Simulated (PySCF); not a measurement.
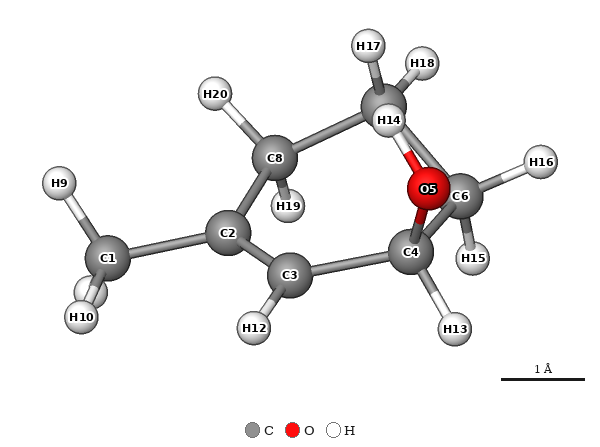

*The structure (ball-and-stick view, seen at a tilt; atoms are numbered from 1 in the order of the input).*

## Run report: C$_{7}$H$_{12}$O, NMR shielding calculation

System: C$_{7}$H$_{12}$O (3-methyl-2-cyclohexen-1-ol).
Method: GIAO BHandHLYP/pcSseg-1 NMR shielding, non-relativistic, gas phase (PySCF 2.14.0).

The geometry comes from this level: GFN2-xTB. Figures and captions count atoms from 1; the log counts them from 0 in places.

Input file
```
{"job": {"kind": "nmr", "xc": "BHandHLYP", "basis": "pcSseg-1", "pop": false}, "charge": 0, "multiplicity": 1}
C      2.536113     0.351480    -0.058101
C      1.051868     0.153397    -0.109064
C      0.233784     1.042906    -0.655604
C     -1.262840     0.898355    -0.722320
O     -1.896196     1.846520     0.123678
C     -1.701781    -0.535392    -0.399759
C     -0.934808    -1.074750     0.802581
C      0.553275    -1.139987     0.474004
H      2.876647     0.390662     0.976601
H      2.826727     1.272739    -0.555574
H      3.042421    -0.484068    -0.540613
H      0.620834     1.971321    -1.052148
H     -1.611706     1.170557    -1.725959
H     -1.590078     1.693626     1.024797
H     -1.507087    -1.168637    -1.267040
H     -2.775952    -0.538020    -0.206126
H     -1.091239    -0.420833     1.664900
H     -1.303697    -2.066686     1.070469
H      0.732175    -1.941106    -0.251023
H      1.129197    -1.382832     1.370535
```

The first line tells a small driver script what to run in PySCF; the rest is the geometry in Å.

Hardware: 1 CPU thread, shared host.

Launch command:
```bash
OMP_NUM_THREADS=1 python <driver script> task.json out
```

Output
```
coarse grid: 16128 points
cycle   1  E = -348.7870429888  dE =  1.347e+00  |g| = 6.270e-01  |ddm| = 3.914e+00
cycle   2  E = -348.8030217117  dE = -1.598e-02  |g| = 6.283e-01  |ddm| = 9.359e-01
cycle   3  E = -348.8711028094  dE = -6.808e-02  |g| = 6.909e-02  |ddm| = 5.040e-01
cycle   4  E = -348.8718880208  dE = -7.852e-04  |g| = 3.147e-02  |ddm| = 8.090e-02
cycle   5  E = -348.8721298715  dE = -2.419e-04  |g| = 5.407e-03  |ddm| = 3.699e-02
cycle   6  E = -348.8721365523  dE = -6.681e-06  |g| = 1.549e-03  |ddm| = 7.162e-03
final grid: 154128 points
cycle   7  E = -348.9229443537  dE = -2.456e-05  |g| = 3.935e-03  |ddm| = 1.963e-02
cycle   8  E = -348.9229445370  dE = -1.833e-07  |g| = 3.921e-03  |ddm| = 7.629e-03
cycle   9  E = -348.9229483251  dE = -3.788e-06  |g| = 4.361e-04  |ddm| = 3.910e-03
cycle  10  E = -348.9229483612  dE = -3.606e-08  |g| = 1.990e-04  |ddm| = 5.190e-04
cycle  11  E = -348.9229483702  dE = -9.031e-09  |g| = 2.976e-05  |ddm| = 2.066e-04
cycle  12  E = -348.9229483704  dE = -2.054e-10  |g| = 1.056e-05  |ddm| = 3.896e-05
```

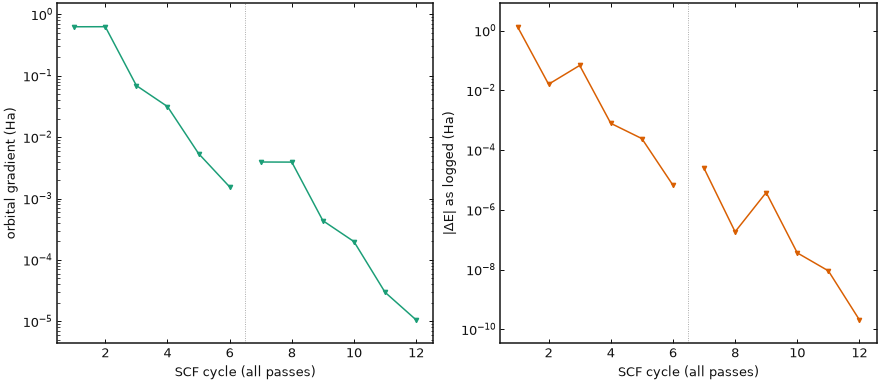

*Convergence of the self-consistent field: orbital gradient and size of the energy change against the SCF cycle. The dotted line marks the change from a coarse to the final integration grid.*

The first 6 cycles use a coarse grid, the final grid takes over at cycle 7, and the field converges after 12 cycles in all.

```
converged SCF energy = -348.9229483704

GIAO shielding tensors (ppm)
atom      isotropic    diamagn.    paramagn.     s11        s22        s33       span
  0 C      159.644     243.749     -84.104    139.853    151.599    187.482     47.629
  1 C       38.494     261.488    -222.994    -79.698     30.947    164.234    243.932
  2 C       52.967     254.419    -201.452    -59.451     76.477    141.875    201.326
  3 C      121.115     243.754    -122.639     98.605    110.682    154.058     55.453
  4 O      261.333     392.534    -131.201    217.052    253.532    313.414     96.361
  5 C      151.961     247.361     -95.400    139.707    152.199    163.976     24.269
  6 C      165.685     246.587     -80.902    157.772    164.885    174.398     16.626
  7 C      153.530     246.783     -93.253    143.325    153.885    163.380     20.055
  8 H       30.096      28.680       1.416     26.288     28.303     35.697      9.409
  9 H       30.063      29.354       0.709     25.806     28.866     35.516      9.710
 10 H       30.094      28.346       1.747     26.157     28.340     35.784      9.627
 11 H       25.933      33.471      -7.538     23.391     25.673     28.736      5.345
 12 H       27.903      30.401      -2.498     24.211     26.392     33.105      8.894
 13 H       31.180      33.821      -2.641     22.819     30.994     39.726     16.907
 14 H       30.479      31.505      -1.026     26.608     28.577     36.251      9.644
 15 H       29.968      30.122      -0.154     25.719     27.926     36.260     10.541
 16 H       30.655      32.093      -1.438     26.769     29.395     35.802      9.033
 17 H       30.287      30.019       0.268     25.062     28.166     37.634     12.572
 18 H       30.062      31.087      -1.025     26.152     28.404     35.630      9.479
 19 H       30.164      31.494      -1.331     25.257     29.564     35.670     10.413
```

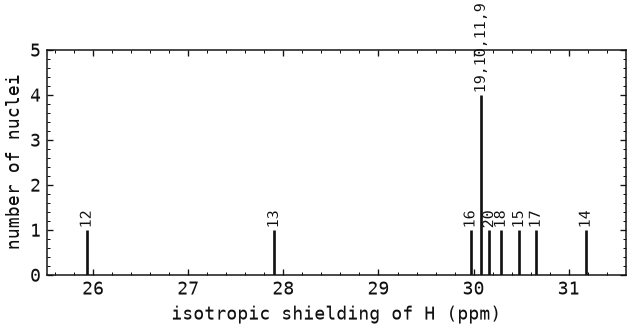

*Isotropic shieldings of the hydrogen nuclei in this fixed geometry, labelled by atom number; shielding grows to the right, so chemical shift grows to the left.*

The least shielded is H12 (25.9 ppm), the most shielded H14 (31.2 ppm).

Results in brief

```tsv
quantity	value
outcome	converged
total energy	−348.922948 hartree
HOMO	−8.04 eV
LUMO	1.56 eV
dipole moment	2.29 D
isotropic shielding, C	38.5 to 165.7 ppm
isotropic shielding, O	261.3 ppm
isotropic shielding, H	25.9 to 31.2 ppm
wall time	43 s
peak memory	0.88 GiB
```

Hardware: one thread of Arm Neoverse N1. The machine was shared with other jobs.
